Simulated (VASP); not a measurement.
# CuC7: core-level shifts, part 2 of 3

Aim: how the core levels of CuC7 differ from atom to atom, with and without the screening of the hole.

VASP 6.6.1, plane waves and PAW; the level of theory is named at each step.

So far: The starting structure; Relaxation.

**2. Relaxation (continued)**

Level of this step: PBE, spin-polarised from a ferromagnetic start; plane waves and PAW (Cu, C) (VASP).

Step by step (22 of 24):

```csv
step,energy less that of the first step (eV),largest force (eV/Å)
1,0.0000,14.5546
2,4.0994,14.8641
3,0.5841,8.4448
4,-2.1980,6.8736
5,-3.6647,3.2239
6,-3.6841,2.4926
8,-3.8789,4.8446
9,-3.9400,2.7667
10,-4.2166,1.5680
11,-4.3948,1.4569
12,-4.3960,1.5117
13,-4.4455,1.1911
14,-4.4456,1.1549
15,-4.4806,0.6103
16,-4.4884,0.6414
17,-4.5031,0.3138
19,-4.5089,0.1456
20,-4.5109,0.1469
21,-4.5110,0.1544
22,-4.5115,0.2003
23,-4.5118,0.0739
24,-4.5119,0.0463
```

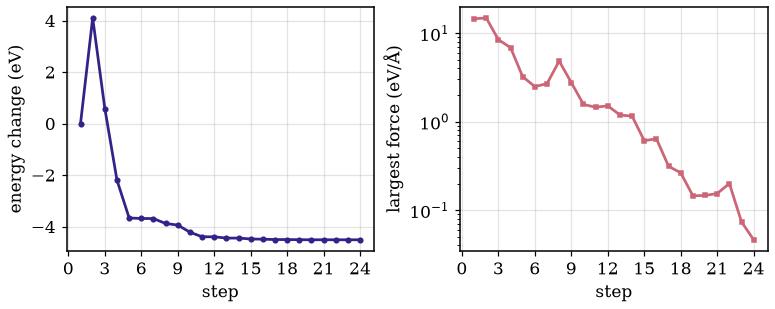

Energy and largest force along the relaxation.

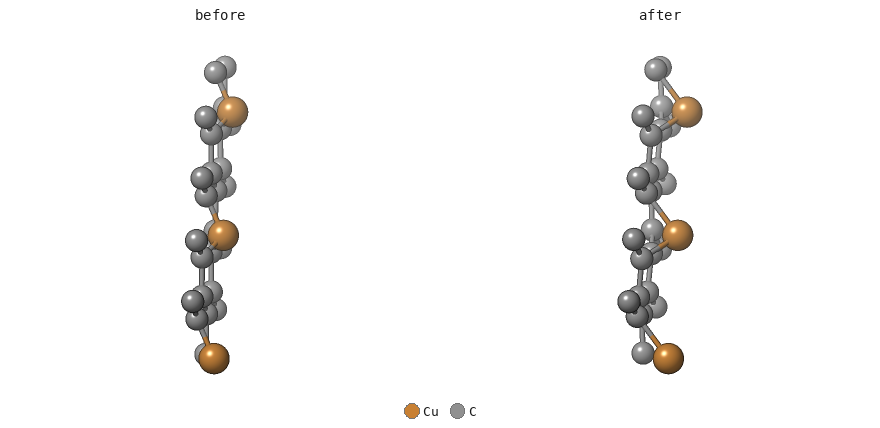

Before and after, at one scale.

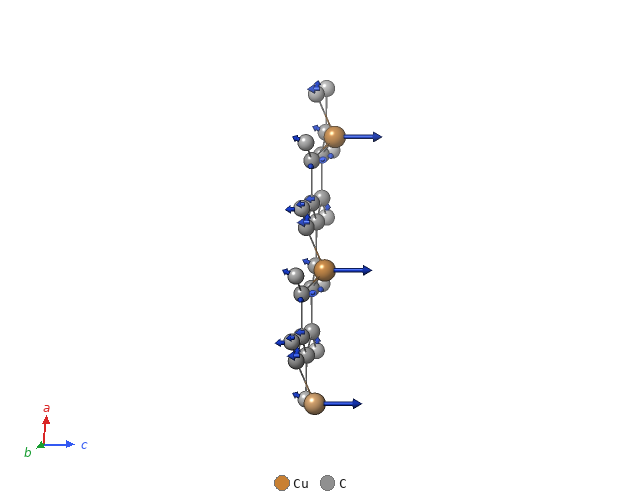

Displacements in the relaxation, exaggerated; the longest in the cell stands for 0.52 Å. 2×1×1 cells are drawn. Some periodic images of atoms are drawn too.

The atoms that moved most (Å):

```csv
atom,dx,dy,dz,length
Cu1,0.001,0.010,0.523,0.523
C4,-0.006,-0.010,-0.177,0.178
C3,-0.022,0.017,-0.133,0.136
C5,-0.016,-0.003,-0.122,0.123
C6,-0.007,-0.114,0.001,0.114
C8,0.037,0.022,-0.103,0.111
C7,0.084,0.046,0.012,0.097
C2,-0.073,0.032,-0.001,0.079
```

Final coordinates:

```xyz
8
Lattice="4.9340 0.0000 0.0000 -2.4670 4.2730 0.0000 0.0000 0.0000 14.6317" Properties=species:S:1:pos:R:3
Cu    2.4644    2.8400    8.1542
C     1.1515    3.5997    7.0317
C     1.2130    0.7152    6.8940
C    -0.0055    1.4189    6.8462
C    -0.0055    2.8253    6.8993
C     2.4613    1.3305    7.0217
C    -1.1624    3.6000    7.0246
C     3.7095    0.7148    6.8974
```

Numbers from this step:

```yaml
free_energy_toten: -61.3351 eV
energy_at_zero_smearing: -61.3285 eV
fermi_energy: -1.751 eV
```

The spin moment in the PAW sphere vanishes on all atoms.

At PBE, with these data sets, the largest force is down to 0.046 eV/Å.

**3. Initial state**

This step: PBE, zero-moment start; plane waves and PAW (Cu, C) (VASP 6.6.1).

The cell without a hole gives, with ICORELEVEL = 1, the Kohn-Sham core levels of the initial state.

The input, INCAR:

```
SYSTEM = CuC7
PREC = Normal
ENCUT = 400
EDIFF = 1E-05
NELM = 120
ISMEAR = 0
SIGMA = 0.1
LREAL = Auto
ALGO = Fast
GGA = PE
NBANDS = 31
ISPIN = 2
MAGMOM = 0 0 0 0 0 0 0 0
LASPH = .TRUE.
LMAXMIX = 4
LORBIT = 11
LWAVE = .FALSE.
LCHARG = .FALSE.
KPAR = 2
NCORE = 2
ICORELEVEL = 1
ISIF = 0
LVHAR = .TRUE.
```

The input, POSCAR:

```
CuC7
1.0
    4.9340000000      0.0000000000      0.0000000000
   -2.4670000000      4.2729693423      0.0000000000
    0.0000000000      0.0000000000     14.6316949909
Cu C
1 7
Direct
    0.8317882686      0.6646453869      0.5572982531
    0.6546023773      0.8424431125      0.4805790685
    0.3295314408      0.1673812621      0.4711672438
    0.1649037598      0.3320532595      0.4679052048
    0.3294890892      0.6612145920      0.4715279572
    0.6545442571      0.3113818397      0.4798961594
    0.1856655639      0.8425046910      0.4800971463
    0.8354654353      0.1672915222      0.4714028707
```

The input, KPOINTS:

```
Automatic mesh
0
Gamma
5 5 1
0 0 0
```

The projector-augmented-wave data sets are Cu and C (PBE family, release 64).

Run with:

```bash
mpirun -np 4 vasp_std
```

Output:

```text
[banner, memory and clock lines left out]
running    4 mpi-ranks, on    1 nodes
 distrk:  each k-point on    2 cores,    2 groups
 distr:  one band on    2 cores,    1 groups

 POSCAR found type information on POSCAR CuC
 POSCAR found :  2 types and       8 ions
 [... a notice as in an earlier step ...]

 LDA part: xc-table for (Slater+PW92), standard interpolation
 POSCAR, INCAR and KPOINTS ok, starting setup
 FFT: planning ... GRIDC
 FFT: planning ... GRID_SOFT
 FFT: planning ... GRID
 WAVECAR not read
 entering main loop
       N       E                     dE             d eps       ncg     rms          rms(c)
DAV:   1     0.313119507311E+03    0.31312E+03   -0.12859E+04  1620   0.816E+02
DAV:   2    -0.202847247781E+02   -0.33340E+03   -0.30226E+03  2194   0.240E+02
DAV:   3    -0.719283551804E+02   -0.51644E+02   -0.50044E+02  2136   0.104E+02
DAV:   4    -0.752354580673E+02   -0.33071E+01   -0.32823E+01  2339   0.355E+01
DAV:   5    -0.753250780077E+02   -0.89620E-01   -0.89377E-01  2077   0.450E+00    0.364E+01
RMM:   6    -0.100803054189E+03   -0.25478E+02   -0.26019E+02  2429   0.146E+02    0.302E+01
RMM:   7    -0.674180006906E+02    0.33385E+02   -0.80505E+01  1989   0.738E+01    0.156E+01
RMM:   8    -0.647300738424E+02    0.26879E+01   -0.53432E+01  2044   0.558E+01    0.274E+01
RMM:   9    -0.619481202608E+02    0.27820E+01   -0.88386E+00  2029   0.294E+01    0.571E+00
RMM:  10    -0.620439674955E+02   -0.95847E-01   -0.18983E+00  2287   0.638E+00    0.572E+00
RMM:  11    -0.618494625393E+02    0.19450E+00   -0.29443E-01  2349   0.338E+00    0.495E+00
RMM:  12    -0.614387846178E+02    0.41068E+00   -0.36005E-01  2223   0.525E+00    0.270E+00
RMM:  13    -0.613954202946E+02    0.43364E-01   -0.11958E-01  2290   0.126E+00    0.216E+00
RMM:  14    -0.613145617128E+02    0.80859E-01   -0.15412E-01  2434   0.240E+00    0.673E-01
RMM:  15    -0.613132825384E+02    0.12792E-02   -0.94413E-02  2423   0.206E+00    0.600E-01
RMM:  16    -0.613140774182E+02   -0.79488E-03   -0.12172E-02  2485   0.443E-01    0.558E-01
RMM:  17    -0.613101312833E+02    0.39461E-02   -0.31078E-03  2150   0.495E-01    0.260E-01
RMM:  18    -0.613097454107E+02    0.38587E-03   -0.20015E-03  2204   0.221E-01    0.122E-01
RMM:  19    -0.613100050582E+02   -0.25965E-03   -0.75298E-04  2075   0.108E-01    0.807E-02
RMM:  20    -0.613103829568E+02   -0.37790E-03   -0.62897E-04  2101   0.177E-01    0.373E-02
RMM:  21    -0.613107432684E+02   -0.36031E-03   -0.25797E-04  1939   0.593E-02    0.576E-02
RMM:  22    -0.613107732766E+02   -0.30008E-04   -0.83121E-05  1879   0.787E-02    0.134E-02
RMM:  23    -0.613108757663E+02   -0.10249E-03   -0.26283E-05  1798   0.209E-02    0.102E-02
RMM:  24    -0.613109055912E+02   -0.29825E-04   -0.49024E-06  1579   0.115E-02    0.105E-02
RMM:  25    -0.613109163953E+02   -0.10804E-04   -0.83872E-06  1547   0.221E-02    0.453E-03
RMM:  26    -0.613109214967E+02   -0.51014E-05   -0.32987E-06  1412   0.880E-03
   1 F= -.61310921E+02 E0= -.61308293E+02  d E =-.525671E-02  mag=    -0.0000
```

Wall time 32 s (4 MPI ranks of Intel Xeon 6975P-C (Granite Rapids), shared host); peak memory 0.87 GiB.

Parts of OUTCAR (step 3):

```text
The static configuration has the point symmetry C_1 .

 Found     13 irreducible k-points:

   k-points           NKPTS =     13   k-points in BZ     NKDIM =     13   number of bands    NBANDS=     31

   NELECT =      39.0000    total number of electrons

 the core state eigenenergies are
   1-  1s  -8851.4391  2s  -1063.8323  2p   -918.2863  3s   -115.4396  3p    -72.8077

   2-  1s   -267.9626
   3-  1s   -267.9766
   4-  1s   -267.2366
   5-  1s   -267.9804
   6-  1s   -267.9576
   7-  1s   -267.9606
   8-  1s   -267.9777

 E-fermi :  -1.6456

 spin component 1
 k-point     1 :       0.0000    0.0000    0.0000
  band No.  band energies     occupation
    ...
     15      -5.2979      1.00000
     16      -5.2673      1.00000
     17      -3.6439      1.00000
     18      -3.6409      1.00000
     19      -2.6331      1.00000
     20      -0.9165      0.00000
     21      -0.5645      0.00000
     22      -0.5435      0.00000
     23       0.4815      0.00000
     24       0.5022      0.00000
    ...

 k-point     2 :       0.2000    0.0000    0.0000
  band No.  band energies     occupation
    ...
     15      -5.3144      1.00000
     16      -5.2704      1.00000
     17      -4.4168      1.00000
     18      -3.8754      1.00000
     19      -2.6366      1.00000
     20      -0.8095      0.00000
     21      -0.4458      0.00000
     22      -0.4000      0.00000
     23       0.5570      0.00000
     24       0.8747      0.00000
    ...

 k-point     3 :       0.0000    0.2000    0.0000
  band No.  band energies     occupation
    ...
     15      -5.3137      1.00000
     16      -5.2713      1.00000
     17      -4.4156      1.00000
     18      -3.8786      1.00000
     19      -2.6358      1.00000
     20      -0.8107      0.00000
     21      -0.4453      0.00000
     22      -0.4011      0.00000
     23       0.5646      0.00000
     24       0.8698      0.00000
    ...

 k-point     4 :      -0.2000    0.2000    0.0000
  band No.  band energies     occupation
    ...
     15      -5.3134      1.00000
     16      -5.2709      1.00000
     17      -4.4187      1.00000
     18      -3.8725      1.00000
     19      -2.6405      1.00000
     20      -0.8110      0.00000
     21      -0.4467      0.00000
     22      -0.3877      0.00000
     23       0.5485      0.00000
     24       0.8797      0.00000
    ...

 POSITION                                       TOTAL-FORCE (eV/Angst)
 -----------------------------------------------------------------------------------
      2.46436      2.84001      8.15422        -0.009319      0.013356     -0.044272
      1.15150      3.59973      7.03169         0.011434     -0.039973      0.023430
      1.21298      0.71522      6.89398        -0.011432      0.010049      0.012055
     -0.00554      1.41885      6.84625        -0.016008     -0.024578     -0.041453
     -0.00552      2.82535      6.89925         0.011997      0.033020     -0.012672
      2.46134      1.33053      7.02169        -0.003593      0.030123      0.035432
     -1.16239      3.60000      7.02464        -0.019104     -0.035830      0.032674
      3.70948      0.71483      6.89742         0.036024      0.013832     -0.005195
 -----------------------------------------------------------------------------------
    total drift:                                0.002164     -0.000233     -0.011472

  FREE ENERGIE OF THE ION-ELECTRON SYSTEM (eV)
  ---------------------------------------------------
  free  energy   TOTEN  =       -61.3109214967 eV

  energy  without entropy=      -61.3056647850  energy(sigma->0) =      -61.30829314

 total charge
# of ion       s       p       d       tot
------------------------------------------
    1        0.539   0.440   9.195  10.175
    2        0.897   1.663   0.000   2.560
    3        0.879   1.797   0.000   2.677
    4        0.868   1.842   0.000   2.710
    5        0.879   1.796   0.000   2.676
    6        0.897   1.664   0.000   2.562
    7        0.897   1.664   0.000   2.561
    8        0.879   1.797   0.000   2.676
--------------------------------------------------
tot          6.737  12.664   9.195  28.596

 magnetization (x)
# of ion       s       p       d       tot
------------------------------------------
    1        0.000   0.000  -0.000  -0.000
    2       -0.000   0.000   0.000   0.000
    3        0.000   0.000   0.000   0.000
    4       -0.000  -0.000   0.000  -0.000
    5        0.000   0.000   0.000   0.000
    6        0.000   0.000   0.000   0.000
    7       -0.000   0.000   0.000   0.000
    8        0.000   0.000   0.000   0.000
--------------------------------------------------
tot          0.000   0.000  -0.000  -0.000

[... 5 parts as in an earlier step ...]

[... 10 further parts left out ...]
```

This run allows spin, but its moments start at zero, where symmetry between the spins tends to hold them. These are scalar-relativistic Kohn-Sham levels of the ground state, with no core hole, so they are not binding energies.

This step gave:

| Property | Result |
| --- | --- |
| free energy (TOTEN) | -61.3109 eV |
| energy at zero smearing | -61.3083 eV |
| Fermi energy | -1.646 eV |

The two shallowest core shells; atoms whose shallowest level rounds to another's at 0.01 eV are left out. Core levels, by row:

```csv
atom,shell,level below the Fermi level (eV)
Cu1,3s,113.8
Cu1,3p,71.16
C2,1s,266.3
C3,1s,266.3
C4,1s,265.6
C6,1s,266.3
```

**4. Core hole, atom C4**

This step: final-state core hole with the electron kept at the Fermi level, PBE, zero-moment start; plane waves and PAW (C, Cu, C) (VASP 6.6.1).

System of this step: CuC7. The cell holds 8 atoms: 7 C and 1 Cu. Cell: a = 4.934 Å, b = 4.934 Å, c = 14.632 Å, α = 90.0°, β = 90.0°, γ = 120.0°. It derives from C. In the sheet, Cu replaces an atom. Vacuum lies along c.

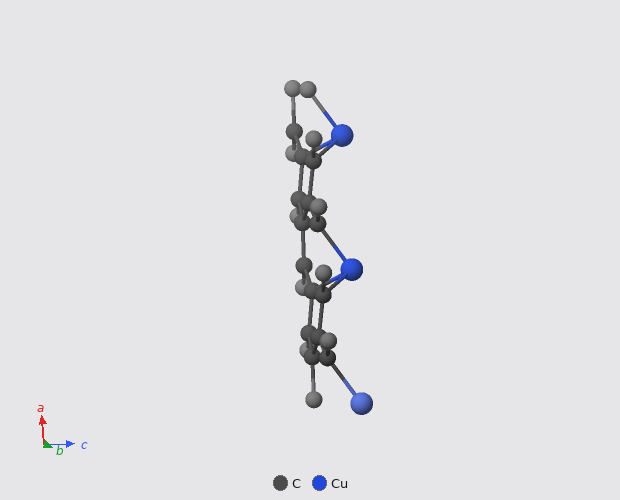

The cell of this step (carbon dark grey, copper blue). 2×1×1 cells are drawn. Some periodic images of atoms are drawn too.

A core electron of C4 (1s) is moved to the Fermi level; this atom comes first in POSCAR as a species of its own.

INCAR: that of step 3 with these lines changed.

```diff
@@ -15,3 +15,2 @@
 LMAXMIX = 4
-LORBIT = 11
 LWAVE = .FALSE.
@@ -20,4 +19,7 @@
 NCORE = 2
-ICORELEVEL = 1
+ICORELEVEL = 2
+CLNT = 1
+CLN = 1
+CLL = 0
+CLZ = 1
 ISIF = 0
-LVHAR = .TRUE.
```

POSCAR: that of step 3 with these lines changed.

```diff
@@ -5,5 +5,6 @@
     0.0000000000      0.0000000000     14.6316949909
-Cu C
-1 7
+C Cu C
+1 1 6
 Direct
+    0.1649037598      0.3320532595      0.4679052048
     0.8317882686      0.6646453869      0.5572982531
@@ -11,3 +12,2 @@
     0.3295314408      0.1673812621      0.4711672438
-    0.1649037598      0.3320532595      0.4679052048
     0.3294890892      0.6612145920      0.4715279572
```

KPOINTS is that of step 3.

Potentials, in the order of the species: C, Cu and C (PBE family, release 64).

Run with:

```bash
mpirun -np 4 vasp_std
```

Output:

```text
[banner, memory and clock lines left out]
running    4 mpi-ranks, on    1 nodes
 distrk:  each k-point on    2 cores,    2 groups
 distr:  one band on    2 cores,    1 groups

 POSCAR found type information on POSCAR C CuC
 POSCAR found :  3 types and       8 ions
 [... a notice as in an earlier step ...]

 LDA part: xc-table for (Slater+PW92), standard interpolation
 POSCAR, INCAR and KPOINTS ok, starting setup
 FFT: planning ... GRIDC
 FFT: planning ... GRID_SOFT
 FFT: planning ... GRID
 WAVECAR not read
 entering main loop
       N       E                     dE             d eps       ncg     rms          rms(c)
DAV:   1     0.291818727826E+03    0.29182E+03   -0.13649E+04  1620   0.853E+02
DAV:   2    -0.694535975254E+02   -0.36127E+03   -0.33212E+03  2145   0.256E+02
DAV:   3    -0.133256471227E+03   -0.63803E+02   -0.61918E+02  2161   0.119E+02
DAV:   4    -0.138467364417E+03   -0.52109E+01   -0.51344E+01  2453   0.453E+01
DAV:   5    -0.138584305207E+03   -0.11694E+00   -0.11558E+00  2233   0.534E+00    0.466E+01
RMM:   6    -0.156100528407E+03   -0.17516E+02   -0.28909E+02  2368   0.156E+02    0.306E+01
RMM:   7    -0.119356482767E+03    0.36744E+02   -0.96593E+01  2043   0.827E+01    0.145E+01
RMM:   8    -0.116250287531E+03    0.31062E+01   -0.50061E+01  2128   0.584E+01    0.165E+01
RMM:   9    -0.117021592001E+03   -0.77130E+00   -0.79067E+00  2142   0.310E+01    0.796E+00
RMM:  10    -0.115993295342E+03    0.10283E+01   -0.17870E+00  2205   0.883E+00    0.421E+00
RMM:  11    -0.115812391500E+03    0.18090E+00   -0.10029E+00  2413   0.423E+00    0.275E+00
RMM:  12    -0.115721100497E+03    0.91291E-01   -0.28204E-01  2460   0.322E+00    0.148E+00
RMM:  13    -0.115688779527E+03    0.32321E-01   -0.23385E-01  2446   0.255E+00    0.173E-01
RMM:  14    -0.115692506765E+03   -0.37272E-02   -0.37374E-02  2346   0.660E-01    0.192E-01
RMM:  15    -0.115692594097E+03   -0.87332E-04   -0.55411E-03  2323   0.505E-01    0.750E-02
RMM:  16    -0.115693225079E+03   -0.63098E-03   -0.43561E-03  2368   0.381E-01    0.213E-01
RMM:  17    -0.115692967323E+03    0.25776E-03   -0.98204E-04  2072   0.291E-01    0.105E-01
RMM:  18    -0.115693634498E+03   -0.66718E-03   -0.16438E-03  2221   0.272E-01    0.712E-02
RMM:  19    -0.115693830750E+03   -0.19625E-03   -0.52339E-04  2023   0.102E-01    0.612E-02
RMM:  20    -0.115694174849E+03   -0.34410E-03   -0.96533E-05  1900   0.451E-02    0.445E-02
RMM:  21    -0.115694512829E+03   -0.33798E-03   -0.21164E-04  1977   0.113E-01    0.195E-02
RMM:  22    -0.115694624670E+03   -0.11184E-03   -0.68436E-05  1818   0.321E-02    0.276E-02
RMM:  23    -0.115694662138E+03   -0.37468E-04   -0.43795E-05  1776   0.598E-02    0.428E-03
RMM:  24    -0.115694676390E+03   -0.14252E-04   -0.10207E-05  1525   0.128E-02    0.393E-03
RMM:  25    -0.115694680664E+03   -0.42746E-05   -0.19013E-06  1337   0.889E-03
   1 F= -.11569468E+03 E0= -.11568251E+03  d E =-.243486E-01  mag=    -0.0002
```

Wall time 37 s (4 MPI ranks); peak memory 0.86 GiB; 1.9 min of CPU time.

Parts of OUTCAR (step 4):

```text
The static configuration has the point symmetry C_1 .

 Found     13 irreducible k-points:

   NELECT =      40.0000    total number of electrons

 the core state eigenenergies are
   1-  1s   -316.1071
   2-  1s  -8850.9259  2s  -1063.3247  2p   -917.7767  3s   -115.0013  3p    -72.3754

   3-  1s   -267.7144
   4-  1s   -268.9612
   5-  1s   -268.9644
   6-  1s   -267.7124
   7-  1s   -267.7152
   8-  1s   -268.9603

 E-fermi :  -0.8629

 spin component 1
 k-point     1 :       0.0000    0.0000    0.0000
  band No.  band energies     occupation
    ...
     16      -5.0132      1.00000
     17      -4.2205      1.00000
     18      -3.7278      1.00000
     19      -3.7250      1.00000
     20      -0.9827      0.95486
     21      -0.6578      0.00186
     22      -0.6416      0.00087
     23       0.5497      0.00000
     24       0.5687      0.00000
     25       1.9535      0.00000
    ...

 k-point     2 :       0.2000    0.0000    0.0000
  band No.  band energies     occupation
    ...
     15      -5.1212      1.00000
     16      -5.0163      1.00000
     17      -4.6117      1.00000
     18      -3.9565      1.00000
     19      -3.4043      1.00000
     20      -0.7879      0.14436
     21      -0.6184      0.00027
     22      -0.4236      0.00000
     23       0.4519      0.00000
     24       0.5384      0.00000
    ...

 k-point     3 :       0.0000    0.2000    0.0000
  band No.  band energies     occupation
    ...
     15      -5.1221      1.00000
     16      -5.0160      1.00000
     17      -4.6123      1.00000
     18      -3.9594      1.00000
     19      -3.4027      1.00000
     20      -0.7888      0.14718
     21      -0.6167      0.00025
     22      -0.4246      0.00000
     23       0.4469      0.00000
     24       0.5442      0.00000
    ...

 k-point     4 :      -0.2000    0.2000    0.0000
  band No.  band energies     occupation
    ...
     15      -5.1213      1.00000
     16      -5.0154      1.00000
     17      -4.6112      1.00000
     18      -3.9531      1.00000
     19      -3.4053      1.00000
     20      -0.7879      0.14419
     21      -0.6243      0.00037
     22      -0.4124      0.00000
     23       0.4606      0.00000
     24       0.5268      0.00000
    ...

 POSITION                                       TOTAL-FORCE (eV/Angst)
 -----------------------------------------------------------------------------------
     -0.00554      1.41885      6.84625        -0.012276     -0.021779      0.548566
      2.46436      2.84001      8.15422        -0.009399      0.013597      0.206846
      1.15150      3.59973      7.03169         0.534506     -0.344828     -0.494155
      1.21298      0.71522      6.89398         1.006397     -0.574063      0.273876
     -0.00552      2.82535      6.89925         0.009762      1.216317      0.244527
      2.46134      1.33053      7.02169         0.005219      0.636021     -0.518847
     -1.16239      3.60000      7.02464        -0.539101     -0.349314     -0.514002
      3.70948      0.71483      6.89742        -0.995110     -0.575951      0.253189
 -----------------------------------------------------------------------------------
    total drift:                                0.002886     -0.000521      0.016481

  FREE ENERGIE OF THE ION-ELECTRON SYSTEM (eV)
  ---------------------------------------------------
  free  energy   TOTEN  =      -115.6946806645 eV

  energy  without entropy=     -115.6703320426  energy(sigma->0) =     -115.68250635

[... 7 parts as in an earlier step ...]

[... 9 further parts left out ...]
```

This step gave:

| Quantity | Value |
| --- | --- |
| free energy (TOTEN) | -115.6947 eV |
| energy at zero smearing | -115.6825 eV |
| Fermi energy | -0.8629 eV |

This is the reference for holes on C.

(Continued in part 3 of 3.)

[Lines on the potential files, build, host, timing and source positions are cut from VASP's logs without a mark.]

[Logs are printed without paths, hosts, clocks, repeated set-up lines and the standing remarks that a program may print on its own settings, such as how far it seeks lower states.]

[Hosts, paths, dates, database ids (printed as entryN), source tags and the programs' standing remarks are cut or masked in the printed files.]
